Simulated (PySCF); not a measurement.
# BH2SeCl (SMILES ClB[SeH]) at BP86/def2-SVP

Aim: the vertical ionisation energy of BH2SeCl at BP86/def2-SVP, from 2 runs. The job is set up through a Python script.

The results are computed with PySCF 2.14.0.

## Step 1: The structure to begin with

BH2SeCl has 5 atoms, charge 0, and is taken as a singlet. SMILES: `ClB[SeH]`. The shape is that of a PBE0-D4/def2-TZVP optimisation. This is one conformer, not always the lowest.

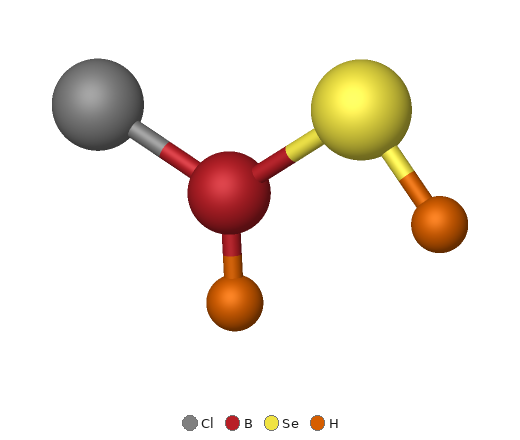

Viewed from a chosen angle; chlorine grey, boron red, selenium yellow, hydrogen orange.

## Step 2: The energy at BP86/def2-SVP

input.py

```python
from pyscf import gto, dft

molecule = gto.M(
    atom='''
Cl  -2.133400  -0.290000  -0.272300
B   -0.406800  -0.344500  -0.042400
Se   0.577100   1.299700  -0.015900
H    0.133400  -1.393500   0.094000
H    1.879500   0.654700   0.195200
''',
    basis='def2-svp',
    verbose=3,
    max_memory=1860,
    spin=0,
)

mf = dft.RKS(molecule, xc='bp86')
mf.grids.level = 0
mf.conv_tol = 1e-10
mf.kernel()
if not mf.converged:
    mf = mf.newton().run(mf.mo_coeff, mf.mo_occ)

e_final = mf.e_tot
print('E(%s) = %.9f' % ('BP86', e_final))
```

The run is started by

```
$ OMP_NUM_THREADS=1 python input.py
```

The log of the run:

```text
converged SCF energy = -2887.66581066966
E(BP86) = -2887.665810670
```

Run time: 1.1 s. Hardware: 1 thread of Intel Xeon Platinum 8488C (Sapphire Rapids), shared host; peak memory 0.16 GiB.

## Step 3: The doublet cation

calc.py

```python
from pyscf import gto, dft

mol = gto.M(
    atom=[
    ('Cl', (-2.133400, -0.290000, -0.272300)),
    ('B', (-0.406800, -0.344500, -0.042400)),
    ('Se', (0.577100, 1.299700, -0.015900)),
    ('H', (0.133400, -1.393500, 0.094000)),
    ('H', (1.879500, 0.654700, 0.195200)),
],
    spin=1,
    verbose=3,
    basis='def2-svp',
    max_memory=1860,
    charge=1,
)

mf = dft.UKS(mol, xc='bp86')
mf.conv_tol = 1e-10
mf.grids.level = 0
mf.kernel()
if not mf.converged:
    mf = mf.newton().run(mf.mo_coeff, mf.mo_occ)

etot = mf.e_tot
print('E(%s) = %.9f' % ('BP86', etot))
```

The run is started by

```
$ OMP_NUM_THREADS=1 python calc.py
```

The log of the run:

```text
WARN: HOMO -0.487839858581426 >= LUMO -0.487791541620766

WARN: HOMO -0.488896939106389 >= LUMO -0.488572300997449

WARN: HOMO -0.489109499107403 >= LUMO -0.488591211490224

WARN: HOMO -0.489104295104497 >= LUMO -0.488541371247309

WARN: HOMO -0.489008475859829 >= LUMO -0.48856527021262

WARN: HOMO -0.489020810337633 >= LUMO -0.488568563302741

WARN: HOMO -0.489029804607021 >= LUMO -0.488564365086155

WARN: HOMO -0.489032526432199 >= LUMO -0.488563256174103

WARN: HOMO -0.489038203918077 >= LUMO -0.488561150214434

WARN: HOMO -0.489036087290027 >= LUMO -0.48856743109533

WARN: HOMO -0.48893719092244 >= LUMO -0.488601434770933

WARN: HOMO -0.489018011813702 >= LUMO -0.488565734164541

WARN: HOMO -0.489003563634996 >= LUMO -0.488579976395679

WARN: HOMO -0.489000260856397 >= LUMO -0.488580442269192

WARN: HOMO -0.489000526808087 >= LUMO -0.488580468816731

WARN: HOMO -0.489002775083444 >= LUMO -0.488579507270785

WARN: HOMO -0.489003918008987 >= LUMO -0.488579023999881

WARN: HOMO -0.489003769461222 >= LUMO -0.488579077470537

WARN: HOMO -0.489004051760061 >= LUMO -0.488578889323063

converged SCF energy = -2887.29806055249  <S^2> = 0.75347386  2S+1 = 2.0034708
E(BP86) = -2887.298060552
```

It took 1.8 s on 1 thread of Intel Xeon Platinum 8488C (Sapphire Rapids), shared host; peak memory 0.16 GiB.

## Step 4: What came out

Level: BP86/def2-SVP.

```
                                          quantity           value
                     singlet BH2SeCl: total energy  -2887.66581 Eh
                    singlet BH2SeCl: dipole moment          1.13 D
                      singlet BH2SeCl: HOMO energy        -6.66 eV
                      singlet BH2SeCl: LUMO energy        -2.17 eV
                    singlet BH2SeCl: HOMO–LUMO gap         4.49 eV
                      doublet cation: total energy  -2887.29806 Eh
doublet cation: HOMO energy (highest over α and β)       -13.31 eV
 doublet cation: LUMO energy (lowest over α and β)       -13.29 eV
                              doublet cation: ⟨S²⟩           0.753
vertical ionisation energy (to the doublet cation)       10.007 eV
```

**Reading.** Removing an electron at fixed nuclei costs 10.01 eV (966 kJ/mol). The negative HOMO energy of the first species, 6.66 eV, lies 3.35 eV below that difference. Mulliken charges (doublet cation) run from -0.01 on B2 to +0.50 on Se3; they depend strongly on the basis.
